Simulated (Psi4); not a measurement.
CuH2OF (charge +1): single-point calculation

CuH2OF, charge +1, multiplicity 2, computed with HF/STO-3G, UHF (Psi4 1.11).

The run did not end well. The geometry is that of the parent species in another charge or spin state. The geometry comes from this level: PBE0-D4/def2-TZVP.

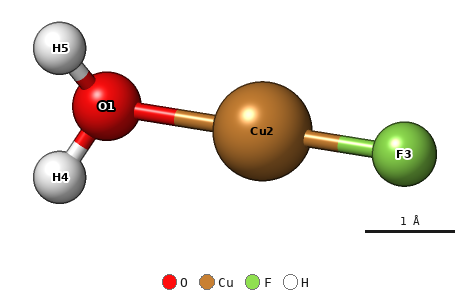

Figure 1. The structure (ball-and-stick view, seen at a tilt; atoms are numbered from 1 in the order of the input). Sticks mark near contacts.

### The input (job.inp)
```
memory 1.6 GB

molecule {
  1 2
  O     -0.782600     0.255300    -0.512100
  Cu     0.739500    -0.565800     0.333300
  F      2.126600    -1.315400     1.103300
  H     -1.468100     0.540600     0.100800
  H     -0.565500     1.011500    -1.066900
  symmetry c1
}

set {
  basis STO-3G
  reference uhf
  puream true
  e_convergence 1e-09
  d_convergence 1e-08
  scf_type pk
  maxiter 200
}

e_tot, wfn = energy('hf', return_wfn=True)
oeprop(wfn, 'WIBERG_LOWDIN_INDICES', 'MULLIKEN_CHARGES', 'MAYER_INDICES', title='HF')
```

Launch command:
```bash
psi4 -n 1 job.inp job.out
```

### The program's output
```
Psi4 1.11 release

   => Loading Basis Set <=

    Name: STO-3G
    Role: ORBITAL
    Keyword: BASIS

         ---------------------------------------------------------
                                   SCF
                              UHF Reference
                        1 Threads,   1525 MiB Core
         ---------------------------------------------------------

  ==> Geometry <==

    Molecular point group: c1
    Full point group: C1

    Geometry (in Angstrom), charge = 1, multiplicity = 2:

       Center              X                  Y                   Z               Mass
    ------------   -----------------  -----------------  -----------------  -----------------
         O           -1.506757967473     0.805120969150    -0.840008624697    15.994914619570
         CU           0.015342032527    -0.015979030850     0.005391375303    62.929597720000
         F            1.402442032527    -0.765579030850     0.775391375303    18.998403162730
         H           -2.192257967473     1.090420969150    -0.227108624697     1.007825032230
         H           -1.289657967473     1.561320969150    -1.394808624697     1.007825032230

  Running in c1 symmetry.

  Rotational constants: A =     11.10554  B =      0.13078  C =      0.12987 [cm^-1]
  Rotational constants: A = 332935.64818  B =   3920.59856  C =   3893.39121 [MHz]
  Nuclear repulsion =  176.639358635737295

  Charge       = 1
  Multiplicity = 2
  Electrons    = 47
  Nalpha       = 24
  Nbeta        = 23

  ==> Algorithm <==

  SCF Algorithm Type is PK.
  DIIS enabled.
  MOM disabled.
  Fractional occupation disabled.
  Guess Type is SAD.
  Energy threshold   = 1.00e-09
  Density threshold  = 1.00e-08
  Integral threshold = 1.00e-12

  ==> Primary Basis <==

  Basis Set: STO-3G
    Blend: STO-3G
    Number of shells: 16
    Number of basis functions: 30
    Number of Cartesian functions: 31
    Spherical Harmonics?: true
    Max angular momentum: 2

  ==> Integral Setup <==

  Using in-core PK algorithm.
   Calculation information:
      Number of atoms:                   5
      Number of AO shells:              16
      Number of primitives:             48
      Number of atomic orbitals:        31
      Number of basis functions:        30

      Integral cutoff                 1.00e-12
      Number of threads:                 1

  Performing in-core PK
  Using 216690 doubles for integral storage.
  We computed 8201 shell quartets total.
  Whereas there are 9316 unique shell quartets.

  ==> DiskJK: Disk-Based J/K Matrices <==

    J tasked:                  Yes
    K tasked:                  Yes
    wK tasked:                  No
    Memory [MiB]:             1144
    Schwarz Cutoff:          1E-12

  Minimum eigenvalue in the overlap matrix is 3.4515789952E-01.
  Reciprocal condition number of the overlap matrix is 1.5720123501E-01.
    Using symmetric orthogonalization.

  ==> Pre-Iterations <==

  SCF Guess: Superposition of Atomic Densities via on-the-fly atomic UHF (no occupation information).

   -------------------------
    Irrep   Nso     Nmo
   -------------------------
     A         30      30
   -------------------------
    Total      30      30
   -------------------------

  ==> Iterations <==

                        Total Energy        Delta E     RMS |[F,P]|

   @UHF iter SAD: -1790.37510343090798   -1.79038e+03   0.00000e+00
   @UHF iter   1: -1790.53707940217146   -1.61976e-01   3.56796e-02 DIIS/ADIIS
   @UHF iter   2: -1764.79813073030436    2.57389e+01   7.93408e-02 DIIS/ADIIS
   @UHF iter   3: -1793.04520871971408   -2.82471e+01   1.18172e-02 DIIS/ADIIS
   @UHF iter   4: -1793.14075148404186   -9.55428e-02   2.77211e-03 DIIS/ADIIS
   @UHF iter   5: -1793.14936604146169   -8.61456e-03   2.03447e-03 DIIS/ADIIS
   @UHF iter   6: -1793.15074422218822   -1.37818e-03   2.26282e-03 DIIS/ADIIS
   @UHF iter   7: -1793.15128998433829   -5.45762e-04   2.32839e-03 DIIS/ADIIS
   @UHF iter   8: -1793.15051291924988    7.77065e-04   2.26610e-03 DIIS/ADIIS
   @UHF iter   9: -1793.15014301701444    3.69902e-04   2.26090e-03 DIIS/ADIIS
[... 181 lines of further cycles ...]
   @UHF iter 191: -1793.16191796081921   -2.27374e-13   1.16017e-08 DIIS
   @UHF iter 192: -1793.16191796081739    1.81899e-12   1.16011e-08 DIIS
   @UHF iter 193: -1793.16191796081898   -1.59162e-12   1.16126e-08 DIIS
   @UHF iter 194: -1793.16191796081853    4.54747e-13   1.15774e-08 DIIS
   @UHF iter 195: -1793.16191796081785    6.82121e-13   1.15348e-08 DIIS
   @UHF iter 196: -1793.16191796081876   -9.09495e-13   1.15421e-08 DIIS
   @UHF iter 197: -1793.16191796081785    9.09495e-13   1.15273e-08 DIIS
   @UHF iter 198: -1793.16191796081785    0.00000e+00   1.15208e-08 DIIS
   @UHF iter 199: -1793.16191796081807   -2.27374e-13   1.15112e-08 DIIS
   @UHF iter 200: -1793.16191796081830   -2.27374e-13   1.15123e-08 DIIS

PsiException: Could not converge SCF iterations in 200 iterations.

  Failed to converge.

psi4.driver.p4util.exceptions.SCFConvergenceError: Could not converge SCF iterations in 200 iterations.

Printing out the relevant lines from the Psithon --> Python processed input file:
    core.set_global_option("PUREAM", "true")
    core.set_global_option("E_CONVERGENCE", 1e-09)
    core.set_global_option("D_CONVERGENCE", 1e-08)
    core.set_global_option("SCF_TYPE", "pk")
    core.set_global_option("MAXITER", 200)
--> e_tot, wfn = energy('hf', return_wfn=True)
    oeprop(wfn, 'WIBERG_LOWDIN_INDICES', 'MULLIKEN_CHARGES', 'MAYER_INDICES', title='HF')

!-------------------------------------------------------!
!                                                       !
!  Could not converge SCF iterations in 200 iterations. !
!                                                       !
!-------------------------------------------------------!

    Psi4 run time: 0:00:01.17
```

### What the run reported

- outcome: not converged
- hardware: 1 thread of Intel Xeon (Granite Rapids), 16 GiB of memory available, shared host
- wall time: 1.9 s
- peak memory: 0.2 GiB

### What went wrong

The run did not converge: “Could not converge SCF iterations in 200 iterations.” Its last values are not results.
